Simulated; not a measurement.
**CH4O2: interaction energy of a dimer with the counterpoise correction**

The task is the interaction energy of a dimer with the counterpoise correction, for CH4O2. SMILES: OCO.

Program: an electronic-structure code through its Python package. Level of theory: r2SCAN/def2-SVP. These are calculated values, not measurements.

## (1) The system

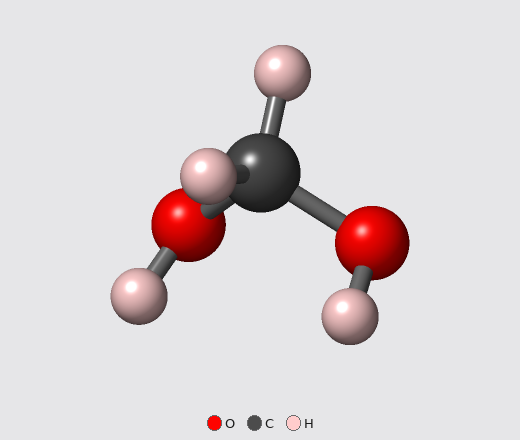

The starting structure, viewed from a chosen angle; oxygen red, carbon dark grey, hydrogen pink.

No structure file is read: the coordinates are typed or built in the script.

## (2) The script

ch4o2.py

```python
"""Interaction energy of two CH4O2 molecules, with the counterpoise correction."""

from dataclasses import dataclass
import logging
import sys

import dft as az

logging.basicConfig(stream=sys.stdout, format="%(levelname)s %(message)s")
logger = logging.getLogger("run")
logger.setLevel(logging.INFO)


@dataclass(frozen=True)
class Options:
    basis_set: str = "def2-SVP"
    xc: str = "r2scan"


cfg = Options()

FIRST = [
    ("O", (-1.1304, -0.5199, -0.0876)),
    ("C", (-0.075, 0.2645, 0.3499)),
    ("O", (1.0463, -0.5406, 0.2945)),
    ("H", (-1.094, -0.4301, -1.0714)),
    ("H", (0.067, 1.1611, -0.2733)),
    ("H", (-0.2499, 0.5801, 1.3861)),
    ("H", (1.4363, -0.5153, -0.5984)),
]
SECOND = [
    ("O", (5.2565, -3.1146, 0.3131)),
    ("C", (4.262, -2.2717, 0.7834)),
    ("O", (3.8714, -1.5039, -0.2966)),
    ("H", (4.7543, -3.876, -0.0679)),
    ("H", (3.4015, -2.8253, 1.1901)),
    ("H", (4.6658, -1.6215, 1.5696)),
    ("H", (3.19, -1.9708, -0.814)),
]

def energy(atoms, ghosts=()):
    molecule = az.Crystal.molecule()
    for symbol, xyz in atoms:
        molecule = molecule.atom(symbol, xyz)
    calc = (
        molecule.calculation()
        .basis(gaussian=cfg.basis_set)
        .functional(cfg.xc)
    )
    deck = calc.input()
    if ghosts:
        deck = deck.set(az.key.basis.gaussian.ghost_atoms, [{"symbol": s, "position_ang": list(xyz)} for s, xyz in ghosts])
    return az.Session.from_dict(deck).plan().execute().report["free_energy_ev"]

# monomers in their own basis and in the basis of the dimer
both = energy(FIRST + SECOND)
alone = energy(FIRST) + energy(SECOND)
ghosted = energy(FIRST, SECOND) + energy(SECOND, FIRST)
logger.info(f"dimer {both:.6f} eV")
logger.info(f"interaction, uncorrected   {23.060548 * (both - alone):8.3f} kcal/mol")
logger.info(f"interaction, counterpoise  {23.060548 * (both - ghosted):8.3f} kcal/mol")
logger.info(f"basis-set superposition    {23.060548 * (alone - ghosted):8.3f} kcal/mol")
```

## (3) The calls as engine input

The package turns the script's settings into the engine's input (first run):

```yaml
crystal:
  periodic: [false, false, false]
  atoms:
    - { symbol: O, position_ang: [-1.1304, -0.5199, -0.0876] }
    - { symbol: C, position_ang: [-0.075, 0.2645, 0.3499] }
    - { symbol: O, position_ang: [1.0463, -0.5406, 0.2945] }
    - { symbol: H, position_ang: [-1.094, -0.4301, -1.0714] }
    - { symbol: H, position_ang: [0.067, 1.1611, -0.2733] }
    - { symbol: H, position_ang: [-0.2499, 0.5801, 1.3861] }
    - { symbol: H, position_ang: [1.4363, -0.5153, -0.5984] }
    - { symbol: O, position_ang: [5.2565, -3.1146, 0.3131] }
    - { symbol: C, position_ang: [4.262, -2.2717, 0.7834] }
    - { symbol: O, position_ang: [3.8714, -1.5039, -0.2966] }
    - { symbol: H, position_ang: [4.7543, -3.876, -0.0679] }
    - { symbol: H, position_ang: [3.4015, -2.8253, 1.1901] }
    - { symbol: H, position_ang: [4.6658, -1.6215, 1.5696] }
    - { symbol: H, position_ang: [3.19, -1.9708, -0.814] }
basis:
  gaussian:
    orbitals: def2-SVP
hamiltonian:
  xc: r2scan
```

## (4) Launch

On the command line:

```console
> python ch4o2.py
```

The log of the run:

```text
INFO dimer -10377.800018 eV
INFO interaction, uncorrected     -2.044 kcal/mol
INFO interaction, counterpoise    -0.247 kcal/mol
INFO basis-set superposition       1.797 kcal/mol
```

Wall time 20 s (1 thread of Arm Neoverse V2, shared host); peak memory 0.23 GiB.

## (5) What changed from run to run

The engine's inputs for some of the other runs:

Run 2, against run 1:

```diff
@@ -11,7 +10,0 @@
-    - { symbol: O, position_ang: [5.2565, -3.1146, 0.3131] }
-    - { symbol: C, position_ang: [4.262, -2.2717, 0.7834] }
-    - { symbol: O, position_ang: [3.8714, -1.5039, -0.2966] }
-    - { symbol: H, position_ang: [4.7543, -3.876, -0.0679] }
-    - { symbol: H, position_ang: [3.4015, -2.8253, 1.1901] }
-    - { symbol: H, position_ang: [4.6658, -1.6215, 1.5696] }
-    - { symbol: H, position_ang: [3.19, -1.9708, -0.814] }
```

Run 4, against run 1:

```diff
@@ -11,7 +10,0 @@
-    - { symbol: O, position_ang: [5.2565, -3.1146, 0.3131] }
-    - { symbol: C, position_ang: [4.262, -2.2717, 0.7834] }
-    - { symbol: O, position_ang: [3.8714, -1.5039, -0.2966] }
-    - { symbol: H, position_ang: [4.7543, -3.876, -0.0679] }
-    - { symbol: H, position_ang: [3.4015, -2.8253, 1.1901] }
-    - { symbol: H, position_ang: [4.6658, -1.6215, 1.5696] }
-    - { symbol: H, position_ang: [3.19, -1.9708, -0.814] }
@@ -20,0 +14,8 @@
+    ghost_atoms:
+      - { symbol: O, position_ang: [5.2565, -3.1146, 0.3131] }
+      - { symbol: C, position_ang: [4.262, -2.2717, 0.7834] }
+      - { symbol: O, position_ang: [3.8714, -1.5039, -0.2966] }
+      - { symbol: H, position_ang: [4.7543, -3.876, -0.0679] }
+      - { symbol: H, position_ang: [3.4015, -2.8253, 1.1901] }
+      - { symbol: H, position_ang: [4.6658, -1.6215, 1.5696] }
+      - { symbol: H, position_ang: [3.19, -1.9708, -0.814] }
```

Run 5, against run 1:

```diff
@@ -4,7 +3,0 @@
-    - { symbol: O, position_ang: [-1.1304, -0.5199, -0.0876] }
-    - { symbol: C, position_ang: [-0.075, 0.2645, 0.3499] }
-    - { symbol: O, position_ang: [1.0463, -0.5406, 0.2945] }
-    - { symbol: H, position_ang: [-1.094, -0.4301, -1.0714] }
-    - { symbol: H, position_ang: [0.067, 1.1611, -0.2733] }
-    - { symbol: H, position_ang: [-0.2499, 0.5801, 1.3861] }
-    - { symbol: H, position_ang: [1.4363, -0.5153, -0.5984] }
@@ -20,0 +14,8 @@
+    ghost_atoms:
+      - { symbol: O, position_ang: [-1.1304, -0.5199, -0.0876] }
+      - { symbol: C, position_ang: [-0.075, 0.2645, 0.3499] }
+      - { symbol: O, position_ang: [1.0463, -0.5406, 0.2945] }
+      - { symbol: H, position_ang: [-1.094, -0.4301, -1.0714] }
+      - { symbol: H, position_ang: [0.067, 1.1611, -0.2733] }
+      - { symbol: H, position_ang: [-0.2499, 0.5801, 1.3861] }
+      - { symbol: H, position_ang: [1.4363, -0.5153, -0.5984] }
```

Lines on the test bed's own set-up are left out of the output.

## (6) Run by run

One row for each of the 5 runs:

| run | system | ghost atoms | energy (eV) | SCF cycles | CPU time (s) |
| --- | --- | --- | --- | --- | --- |
| 1 | C2H8O4 | not set | -10377.8000 | 18 | 6.5 |
| 2 | CH4O2 | not set | -5188.8556 | 15 | 1.9 |
| 3 | CH4O2 | not set | -5188.8558 | 15 | 1.9 |
| 4 | CH4O2 | a list of 7 | -5188.8823 | 15 | 4.4 |
| 5 | CH4O2 | a list of 7 | -5188.9070 | 15 | 4.4 |

Totals carry meaning only in balanced differences at one level of theory.

## (7) Results

| quantity | value |
| --- | --- |
| interaction energy, uncorrected | -2.044 kcal/mol |
| interaction energy, counterpoise | -0.247 kcal/mol |
| runs compared | 5 |

What this shows: The counterpoise correction takes away 88 % of the apparent binding. Uncorrected it is -2.044 kcal/mol, with the counterpoise correction -0.247 kcal/mol; the difference, 1.80 kcal/mol, is the superposition error. Caveats:
- The dimer is a generated trial pose of unrelaxed monomers, not a minimum, so the figure is no binding energy, and the basis set is small.
- This level lacks the dispersion part of the attraction (electrostatics and induction are there), which can decide the sign where the interaction is weak.
